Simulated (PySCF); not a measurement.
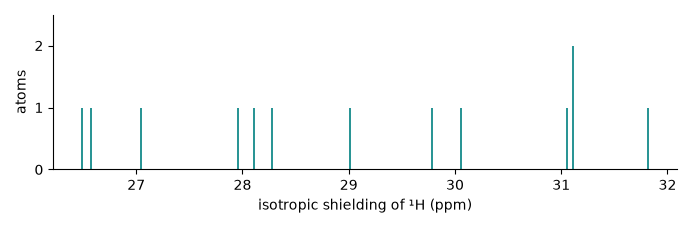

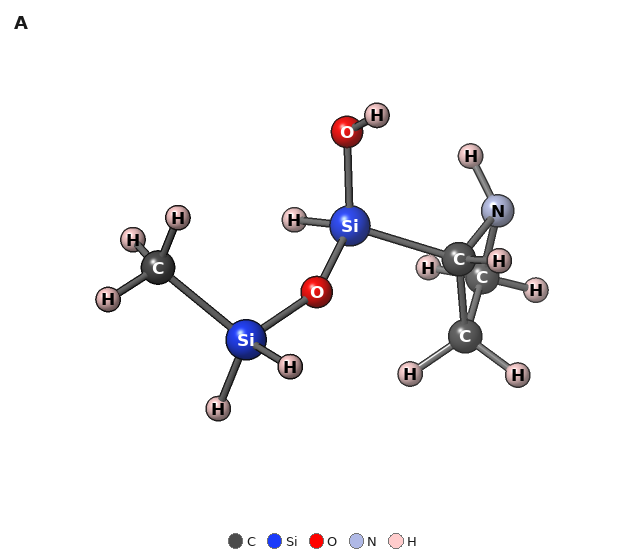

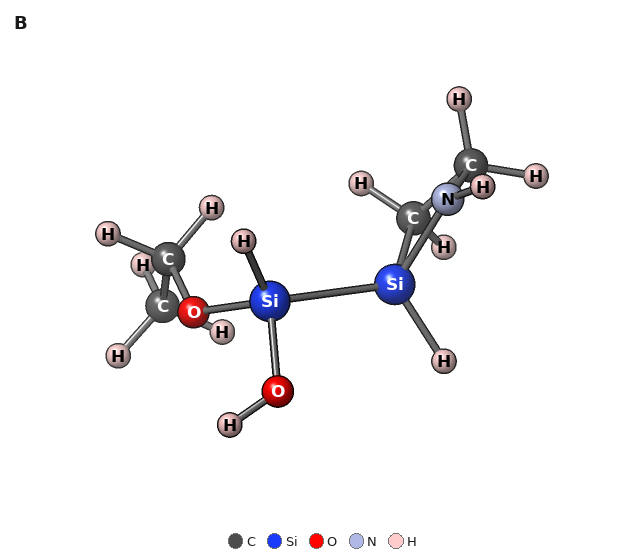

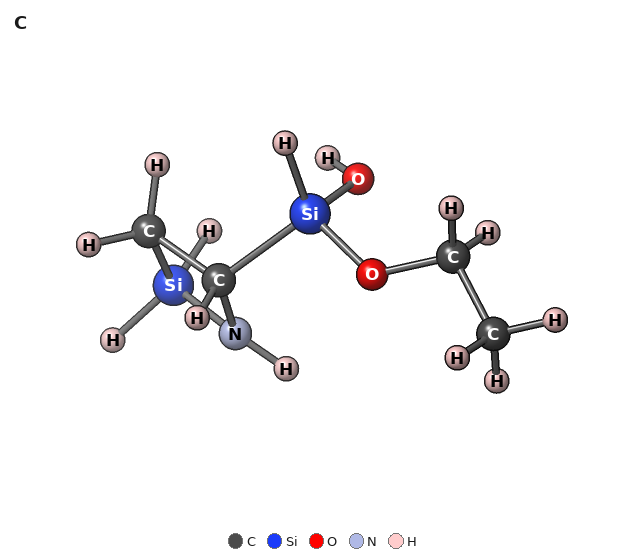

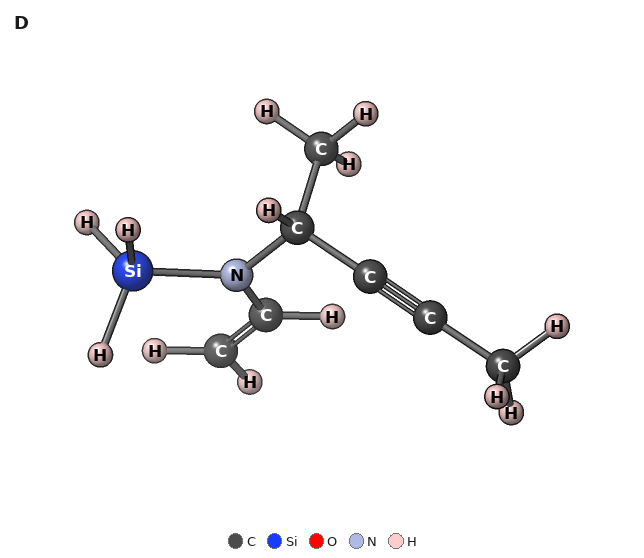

The sticks are computed shieldings of one of the molecules, for one fixed geometry (GFN2-xTB) with near-equal lines merged to their mean. Low shielding means a high chemical shift. Method: GIAO PBE0/pcSseg-1 NMR shielding, non-relativistic, gas phase (PySCF 2.14.0).

Which molecule gives this pattern?

A, `C[SiH2]O[Si@@H](O)[C@H]1CCN1`. Its 13 H atoms give lines at 26.48, 26.57, 27.05, 27.95, 28.11, 28.28, 29.02, 29.78, 30.06, 31.05, 31.11 (2 atoms), 31.82 ppm.

The geometry is semi-empirical. Around Si such bond lengths and angles can be off by a tenth of an ångström or more and by several degrees, and values that hang on the shape move with them.

Run times: 4 timed runs behind this (PBE0/pcSseg-1 NMR shielding; inputs of 22 atoms) needed 89 to 98 s of wall time each, on one thread of Intel Xeon at 2.7 GHz. The hosts were shared, so the times are rough.
